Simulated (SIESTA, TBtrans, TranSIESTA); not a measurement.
# Transport through 1 layer of Cu in Pt(100), on the host's in-plane sites, first of a series, part 3 of 4

How does the conductance change along a series of junctions, the first being 1 layer of Cu in Pt(100), on the host's in-plane sites? The current runs along the third cell vector; the first and last atoms are layers of the leads.

SIESTA 5.4.2, TranSIESTA 5.4.2 and TBtrans 5.4.2; LDA, numerical atomic orbitals (SZP), PseudoDojo norm-conserving files converted to PSML; Green functions with half-infinite leads (the session's first sound run).

So far, conductance (G₀): step 4 (transmission at zero bias, 14 atoms, case layers 1) 1.10; step 6 (2 layers of Cu in Pt(100), on the host's in-plane sites, case …) 0.700; step 8 (16 atoms, case layers 3) 0.697.

## (9) Self-consistent junction, 0 V, 16 atoms, case layers 4

This step: LDA, numerical atomic orbitals (SZP), PseudoDojo norm-conserving files converted to PSML; open system by non-equilibrium Green functions (TranSIESTA 5.4.2).

System of this step: 4 layers of Cu in Pt(100), on the host's in-plane sites. The cell holds 16 atoms: 12 Pt and 4 Cu. Its edges and angles: a = 2.807 Å, b = 2.807 Å, c = 29.940 Å, α = 90.0°, β = 90.0°, γ = 90.0°. Regions: left electrode layer, 4 atoms (4 Pt); scattering region, 8 atoms (4 Pt and 4 Cu); right electrode layer, 4 atoms (4 Pt). The structure's axis is c.

Changed here: layers 4.

DEV.fdf

```
SystemLabel DEV
NumberOfAtoms 16
NumberOfSpecies 2
%block ChemicalSpeciesLabel
  1 78 Pt
  2 29 Cu
%endblock ChemicalSpeciesLabel
LatticeConstant 1.0 Ang
%block LatticeVectors
  2.807214 0.000000 0.000000
  0.000000 2.807214 0.000000
  0.000000 0.000000 29.940024
%endblock LatticeVectors
AtomicCoordinatesFormat Ang
%block AtomicCoordinatesAndAtomicSpecies
  0.000000 0.000000 0.992500 1
  1.403607 1.403607 2.977500 1
  0.000000 0.000000 4.962500 1
  1.403607 1.403607 6.947500 1
  0.000000 0.000000 8.932500 1
  1.403607 1.403607 10.917500 1
  0.000000 0.000000 12.675003 2
  1.403607 1.403607 14.205009 2
  0.000000 0.000000 15.735015 2
  1.403607 1.403607 17.265021 2
  0.000000 0.000000 19.022524 1
  1.403607 1.403607 21.007524 1
  0.000000 0.000000 22.992524 1
  1.403607 1.403607 24.977524 1
  0.000000 0.000000 26.962524 1
  1.403607 1.403607 28.947524 1
%endblock AtomicCoordinatesAndAtomicSpecies
XC.Functional LDA
XC.Authors PW92
PAO.BasisSize SZP
PAO.EnergyShift 0.01 Ry
PAO.SplitNorm 0.15
Mesh.Cutoff 300 Ry
ElectronicTemperature 300 K
Spin non-polarized
MaxSCFIterations 200
SCF.MustConverge true
SCF.DM.Tolerance 0.002
SCF.H.Tolerance 0.03 eV
TS.SCF.DM.Tolerance 0.0001
TS.SCF.H.Tolerance 2.205e-04 Ry
SCF.Mixer.Method Pulay
SCF.Mixer.Weight 0.05
SCF.Mixer.History 10
WriteMullikenPop 1
%block kgrid.MonkhorstPack
  10 0 0 0.0
  0 10 0 0.0
  0 0 2 0.0
%endblock kgrid.MonkhorstPack
%block TS.Elecs
  Left
  Right
%endblock TS.Elecs
%block TS.Elec.Left
  HS ELEC.TSHS
  DM-init bulk
  chemical-potential Left
  semi-inf-direction -A3
  electrode-position 1
  bulk true
  Eta 0.0001 eV
  Out-of-core true
  tbt.Out-of-core false
%endblock TS.Elec.Left
%block TS.Elec.Right
  HS ELEC.TSHS
  DM-init bulk
  chemical-potential Right
  semi-inf-direction +A3
  electrode-position end -1
  bulk true
  Eta 0.0001 eV
  Out-of-core true
  tbt.Out-of-core false
%endblock TS.Elec.Right
%block TS.ChemPots
  Left
  Right
%endblock TS.ChemPots
%block TS.ChemPot.Left
  mu V/2
  contour.eq
    begin
      C-Left
      T-Left
    end
%endblock TS.ChemPot.Left
%block TS.Contour.C-Left
  part circle
  from -130.0 eV + V/2 to -10 kT + V/2
  points 40
  method g-legendre
%endblock TS.Contour.C-Left
%block TS.Contour.T-Left
  part tail
  from prev to inf
  points 10
  method g-fermi
%endblock TS.Contour.T-Left
%block TS.ChemPot.Right
  mu -V/2
  contour.eq
    begin
      C-Right
      T-Right
    end
%endblock TS.ChemPot.Right
%block TS.Contour.C-Right
  part circle
  from -130.0 eV - V/2 to -10 kT - V/2
  points 40
  method g-legendre
%endblock TS.Contour.C-Right
%block TS.Contour.T-Right
  part tail
  from prev to inf
  points 10
  method g-fermi
%endblock TS.Contour.T-Right
TS.Elecs.Neglect.Principal true
TS.Contours.Eq.Pole 2.5 eV
%block TS.Contours.nEq
  neq
%endblock TS.Contours.nEq
%block TS.Contour.nEq.neq
  part line
  from -|V|/2 - 5 kT to |V|/2 + 5 kT
  delta 0.02 eV
  method mid-rule
%endblock TS.Contour.nEq.neq
Diag.ParallelOverK true
SaveElectrostaticPotential true
DM.UseSaveDM true
SolutionMethod transiesta
TS.Voltage 0 eV
TS.SCF.dQ.Converge false
TS.Contours.nEq.Eta 0.005 eV
```

Started as:

```
$ OMP_NUM_THREADS=1 mpirun -n 4 siesta DEV.fdf > s3.scf0.out
```

The log of the run:

```text
[...]
initatomlists: Number of atoms, orbitals, and projectors:     16   208   456
siesta: k-grid: Number of k-points = 116
ts: Voltage                                         =    0.0000 Volts
Attempting to read DM, EDM from TSDE file... Failed...
Attempting to read DM from file... Failed...
InitMesh: MESH = 30 x 30 x 320 = 288000
[...]
iscf     Eharris(eV)        E_KS(eV)     FreeEng(eV)     dDmax    Ef(eV) dHmax(eV)
[...]
ts-scf:   11   -73025.255182   -73025.244107   -73025.244107  0.000220 -3.260560  0.004816
[...]
ts-scf:   13   -73025.244288   -73025.252007   -73025.252007  0.000206 -3.260560  0.002252
ts-q:   147.238    71.229     0.767    71.229     0.767 -0.127E-03
ts-scf:   14   -73025.252941   -73025.252447   -73025.252447  0.000006 -3.260560  0.001224
[...]
SCF Convergence by DM+H criterion
max |DM_out - DM_in|         :     0.0000064990
max |H_out - H_in|      (eV) :     0.0012238131
     Q(TS) - Q(dev)          :    -0.0001271234
SCF cycle converged after 14 iterations
Total charge                  [Q]  :    291.99987
Excess charge                [dQ]  : -1.27123E-04
siesta:         Total =  -63273.860023
siesta:         Fermi =      -3.260560
Job completed
```

Elapsed: 2.3 min, on 4 MPI ranks of Arm Neoverse V1, shared host; peak memory 0.8 GiB.

The open region is not held to a fixed charge; it ends 1.3e-4 electron under neutrality, which is small.

## (10) T(E) at 0 V, 16 atoms, case layers 4

This step: LDA, numerical atomic orbitals (SZP), PseudoDojo norm-conserving files converted to PSML; open system by non-equilibrium Green functions (TBtrans 5.4.2).

TBT.fdf

```
TS.Voltage 0 eV
%block TBT.k
  18 0 0 0.0
  0 18 0 0.0
  0 0 1 0.0
%endblock TBT.k
%block TBT.Contour.line
  from -1.02 eV to 1.02 eV
  delta 0.04 eV
  method mid-rule
%endblock TBT.Contour.line
TBT.T.Bulk true
TBT.DOS.Gf true
TBT.T.Eig 0
TBT.Elecs.Eta 0.0001 eV
%include DEV.fdf
```

Started as:

```
$ OMP_NUM_THREADS=1 mpirun -n 4 tbtrans TBT.fdf > s3.tbt0.out
```

The log of the run:

```text
[set-up: chosen lines alone; mixer, timer, moment and ruler lines and repeats of a warning are left out throughout]
                           *  WELCOME TO TBtrans  *
reinit: Reading from file TBT.fdf
reinit: System Label: DEV
tbt: Number of transport k-points = 164
tbt: Electronic temperature (reference)             =  300.0000 K
tbt: No applied bias
tbt:           >> Electrodes <<
tbt: >> Left
tbt:   Chemical shift                               =    0.000000 eV
tbt:   Electronic temperature                       =  300.000000 K
[...]
tbt:   Chemical shift                               =    0.000000 eV
tbt:   Electronic temperature                       =  300.000000 K
tbt:   Electrode self-energy imaginary Eta          =  0.1000E-03 eV
ts:              >> TBtrans contour <<
 Left principal cell is perfect!
 Right principal cell is perfect!
Region (8): [A]-device
  [ 5 -- 12 ]
  [ 1 -- 4 ]
  [ 5 -- 8 ]
  [ 13 -- 16 ]
  [ 9 -- 12 ]
Region (3): [TRI] device region
tbt: [memory] sum of electrode and sparse: 3.689 MB
tbt: Estimated file size of DEV.TBT.nc: 6.741 MB
[...]
Currents (ensure entire Fermi function window):
Left -> Right, V [V] / I [A]:  0.00000     V /  0.00000     A
Left -> Right, V [V] / P [W]:  0.00000     V /  0.00000     W
```

It took 41 s on 4 MPI ranks; peak memory 0.19 GiB.

One spin. Table of transmission by energy, zero at the Fermi level:

```
energy (eV)  transmission
     -1.000         0.539
     -0.880         0.672
     -0.760         0.721
     -0.640         0.656
     -0.520         0.659
     -0.400         0.751
     -0.360         0.756
     -0.280         0.723
     -0.160         0.763
     -0.040         0.684
      0.000         0.710
      0.040         0.710
      0.080         0.720
      0.160         0.681
      0.280         0.683
      0.360         0.704
      0.400         0.700
      0.520         0.695
      0.640         0.690
      0.760         0.678
      0.880         0.684
      1.000         0.763
```

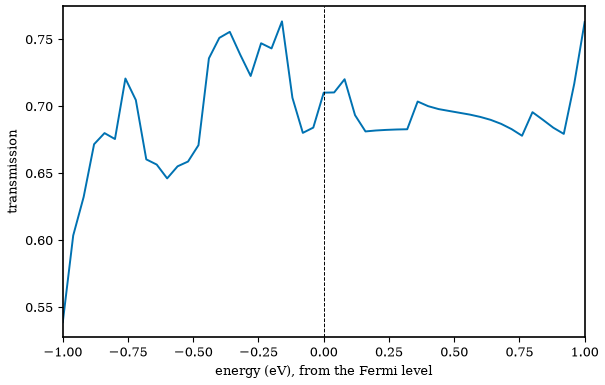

Transmission, plotted against energy.

The conductance is 0.703 G0, 0.64 times that of the case layers 1. Per area that is a resistance of 0.00145 Ω µm², or 0.967 fΩ m² once the contact resistance of the lead's 2.118 channels (thermal mean) is taken off.

## (11) Self-consistent junction, 0 V, 18 atoms, case layers 5

This step: LDA, numerical atomic orbitals (SZP), PseudoDojo norm-conserving files converted to PSML; open system by non-equilibrium Green functions (TranSIESTA 5.4.2).

System of this step: 5 layers of Cu in Pt(100), on the host's in-plane sites. The cell holds 18 atoms: 13 Pt and 5 Cu. Its edges and angles: a = 2.807 Å, b = 2.807 Å, c = 33.455 Å, α = 90.0°, β = 90.0°, γ = 90.0°. Regions: left electrode layer, 4 atoms (4 Pt); scattering region, 10 atoms (5 Pt and 5 Cu); right electrode layer, 4 atoms (4 Pt). The structure's axis is c.

Changed here: layers 5.

DEV.fdf, as its differences from that of step 9:

```diff
@@ -1,3 +1,3 @@
 SystemLabel DEV
-NumberOfAtoms 16
+NumberOfAtoms 18
 NumberOfSpecies 2
@@ -11,3 +11,3 @@
   0.000000 2.807214 0.000000
-  0.000000 0.000000 29.940024
+  0.000000 0.000000 33.455030
 %endblock LatticeVectors
@@ -25,8 +25,10 @@
   1.403607 1.403607 17.265021 2
-  0.000000 0.000000 19.022524 1
-  1.403607 1.403607 21.007524 1
-  0.000000 0.000000 22.992524 1
-  1.403607 1.403607 24.977524 1
-  0.000000 0.000000 26.962524 1
-  1.403607 1.403607 28.947524 1
+  0.000000 0.000000 18.795027 2
+  1.403607 1.403607 20.552530 1
+  0.000000 0.000000 22.537530 1
+  1.403607 1.403607 24.522530 1
+  0.000000 0.000000 26.507530 1
+  1.403607 1.403607 28.492530 1
+  0.000000 0.000000 30.477530 1
+  1.403607 1.403607 32.462530 1
 %endblock AtomicCoordinatesAndAtomicSpecies
```

Started as:

```
$ OMP_NUM_THREADS=1 mpirun -n 4 siesta DEV.fdf > s4.scf0.out
```

The log of the run:

```text
[...]
initatomlists: Number of atoms, orbitals, and projectors:     18   234   506
siesta: k-grid: Number of k-points = 116
ts: Voltage                                         =    0.0000 Volts
Attempting to read DM, EDM from TSDE file... Failed...
Attempting to read DM from file... Failed...
InitMesh: MESH = 30 x 30 x 360 = 324000
[...]
iscf     Eharris(eV)        E_KS(eV)     FreeEng(eV)     dDmax    Ef(eV) dHmax(eV)
[...]
ts-scf:   12   -81733.972565   -81734.000226   -81734.000226  0.000970 -3.260849  0.106124
[...]
ts-scf:   14   -81734.002181   -81734.002555   -81734.002555  0.000048 -3.260849  0.004411
ts-q:   184.230    71.229     0.767    71.229     0.774  0.736E-04
ts-scf:   15   -81734.005755   -81734.004200   -81734.004200  0.000041 -3.260849  0.000877
[...]
SCF Convergence by DM+H criterion
max |DM_out - DM_in|         :     0.0000408014
max |H_out - H_in|      (eV) :     0.0008766457
     Q(TS) - Q(dev)          :     0.0000736181
SCF cycle converged after 15 iterations
Total charge                  [Q]  :    329.00007
Excess charge                [dQ]  :  7.36181E-05
siesta:         Total =  -71982.611776
siesta:         Fermi =      -3.260849
Job completed
```

Elapsed: 3.1 min, on 4 MPI ranks; peak memory 0.83 GiB.

The open region is not held to a fixed charge; it ends 7.4e-5 electron over neutrality, which is small.

## (12) Transmission at zero bias, 18 atoms, case layers 5

This step: LDA, numerical atomic orbitals (SZP), PseudoDojo norm-conserving files converted to PSML; open system by non-equilibrium Green functions (TBtrans 5.4.2).

TBT.fdf is that of step 10.

Started as:

```
$ OMP_NUM_THREADS=1 mpirun -n 4 tbtrans TBT.fdf > s4.tbt0.out
```

The log of the run:

```text
[set-up: chosen lines alone; mixer, timer, moment and ruler lines and repeats of a warning are left out throughout]
                           *  WELCOME TO TBtrans  *
reinit: Reading from file TBT.fdf
reinit: System Label: DEV
tbt: Number of transport k-points = 164
tbt: Electronic temperature (reference)             =  300.0000 K
tbt: No applied bias
tbt:           >> Electrodes <<
tbt: >> Left
tbt:   Chemical shift                               =    0.000000 eV
tbt:   Electronic temperature                       =  300.000000 K
[...]
tbt:   Electronic temperature                       =  300.000000 K
tbt:   Electrode self-energy imaginary Eta          =  0.1000E-03 eV
ts:              >> TBtrans contour <<
 Left principal cell is perfect!
 Right principal cell is perfect!
Region (10): [A]-device
  [ 5 -- 14 ]
  [ 1 -- 4 ]
  [ 5 -- 8 ]
  [ 15 -- 18 ]
  [ 11 -- 14 ]
Region (4): [TRI] device region
tbt: [memory] sum of electrode and sparse: 4.073 MB
tbt: Estimated file size of DEV.TBT.nc: 7.571 MB
[...]
Currents (ensure entire Fermi function window):
Left -> Right, V [V] / I [A]:  0.00000     V /  0.00000     A
Left -> Right, V [V] / P [W]:  0.00000     V /  0.00000     W
```

Wall time 43 s (4 MPI ranks); peak memory 0.2 GiB.

One spin. The transmission by energy, zero at the Fermi level:

```
energy (eV)  transmission
     -1.000         0.557
     -0.920         0.637
     -0.800         0.621
     -0.720         0.661
     -0.640         0.692
     -0.600         0.673
     -0.520         0.709
     -0.400         0.782
     -0.360         0.784
     -0.320         0.753
     -0.240         0.767
     -0.200         0.738
     -0.120         0.687
     -0.040         0.713
      0.000         0.695
      0.120         0.684
      0.200         0.650
      0.320         0.694
      0.400         0.666
      0.480         0.663
      0.600         0.663
      0.720         0.656
      0.800         0.661
      0.880         0.656
      1.000         0.750
```

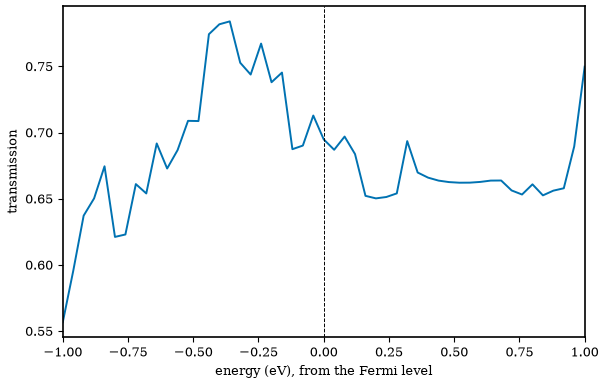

Transmission, plotted against energy.

The conductance is 0.697 G0, 0.63 times that of the case layers 1. Per area that is a resistance of 0.00146 Ω µm², or 0.980 fΩ m² once the contact resistance of the lead's 2.118 channels (thermal mean) is taken off.

## (13) The junction at zero bias, 18 atoms, case layers 6

This step: LDA, numerical atomic orbitals (SZP), PseudoDojo norm-conserving files converted to PSML; open system by non-equilibrium Green functions (TranSIESTA 5.4.2).

System of this step: 6 layers of Cu in Pt(100), on the host's in-plane sites. The cell holds 18 atoms: 12 Pt and 6 Cu. Cell: a = 2.807 Å, b = 2.807 Å, c = 33.000 Å, α = 90.0°, β = 90.0°, γ = 90.0°. Regions: left electrode layer, 4 atoms (4 Pt); scattering region, 10 atoms (4 Pt and 6 Cu); right electrode layer, 4 atoms (4 Pt). The structure's axis is c.

Changed here: layers 6.

DEV.fdf, as its differences from that of step 11:

```diff
@@ -11,3 +11,3 @@
   0.000000 2.807214 0.000000
-  0.000000 0.000000 33.455030
+  0.000000 0.000000 33.000036
 %endblock LatticeVectors
@@ -26,9 +26,9 @@
   0.000000 0.000000 18.795027 2
-  1.403607 1.403607 20.552530 1
-  0.000000 0.000000 22.537530 1
-  1.403607 1.403607 24.522530 1
-  0.000000 0.000000 26.507530 1
-  1.403607 1.403607 28.492530 1
-  0.000000 0.000000 30.477530 1
-  1.403607 1.403607 32.462530 1
+  1.403607 1.403607 20.325033 2
+  0.000000 0.000000 22.082536 1
+  1.403607 1.403607 24.067536 1
+  0.000000 0.000000 26.052536 1
+  1.403607 1.403607 28.037536 1
+  0.000000 0.000000 30.022536 1
+  1.403607 1.403607 32.007536 1
 %endblock AtomicCoordinatesAndAtomicSpecies
```

Started as:

```
$ OMP_NUM_THREADS=1 mpirun -n 4 siesta DEV.fdf > s5.scf0.out
```

The log of the run:

```text
[...]
initatomlists: Number of atoms, orbitals, and projectors:     18   234   492
siesta: k-grid: Number of k-points = 116
ts: Voltage                                         =    0.0000 Volts
Attempting to read DM, EDM from TSDE file... Failed...
Attempting to read DM from file... Failed...
InitMesh: MESH = 30 x 30 x 360 = 324000
[...]
iscf     Eharris(eV)        E_KS(eV)     FreeEng(eV)     dDmax    Ef(eV) dHmax(eV)
[...]
ts-scf:   11   -83332.953593   -83333.006369   -83333.006369  0.001063 -3.256172  0.287632
[...]
ts-scf:   13   -83333.024219   -83333.030626   -83333.030626  0.000228 -3.256172  0.004181
ts-q:   185.238    71.229     0.767    71.229     0.767  0.114E-03
ts-scf:   14   -83333.029930   -83333.030289   -83333.030289  0.000012 -3.256172  0.002941
[...]
SCF Convergence by DM+H criterion
max |DM_out - DM_in|         :     0.0000123789
max |H_out - H_in|      (eV) :     0.0029414183
     Q(TS) - Q(dev)          :     0.0001140882
SCF cycle converged after 14 iterations
Total charge                  [Q]  :    330.00011
Excess charge                [dQ]  :  1.14088E-04
siesta:         Total =  -73581.637866
siesta:         Fermi =      -3.256172
Job completed
```

Wall time 2.3 min (4 MPI ranks); peak memory 0.84 GiB.

The open region is not held to a fixed charge; it ends 1.1e-4 electron over neutrality, which is small.

(Continued in part 4 of 4.)

[Logs are printed without paths, hosts, clocks, repeated set-up lines and the standing remarks that a program may print on its own settings, such as how far it seeks lower states.]

[Hosts, paths, dates, database ids (printed as entryN), source tags and the programs' standing remarks are cut or masked in the printed files.]

[The hand estimate by Mott's formula is printed only where it lies within 25 % of the full integral.]
